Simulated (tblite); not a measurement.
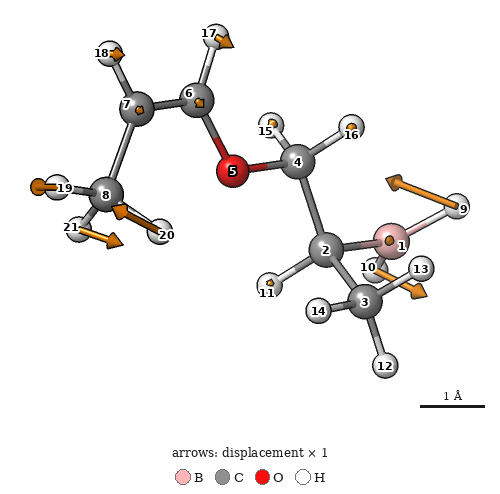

A relaxation of C$_{6}$H$_{13}$BO. The starting structure is drawn; orange arrows show the displacements, at their true length. The two geometries are superimposed by the best rigid fit.

The picture is a ball-and-stick view, seen from a free direction.

All numbers below come from tblite, GFN2-xTB geometry optimisation, gas phase. 

**What happened in the run?**

The energy falls by 28.2 kJ/mol in 184 geometry steps. H9 moves most after the best rigid fit: 1.54 Å. By element the largest moves are H 1.54 Å, C 0.19 Å, B 0.15 Å, O 0.09 Å. Near-neighbour distances that change, for instance: C3–H12 1.120 → 1.087 Å, O5–C6 1.395 → 1.362 Å, B1–H10 1.194 → 1.168 Å, C2–H11 1.120 → 1.102 Å. Among the angles between lasting bonds that change: O5–C6–H17 120.6° → 115.8°, C4–O5–C6 120.7° → 115.9°, B1–C2–C4 110.4° → 115.1°. Groups turn about B1–C2 by about 85°, C7–C8 by about 60°. The run took 2.2 s on 1 thread of Arm Neoverse N1, on a shared host.
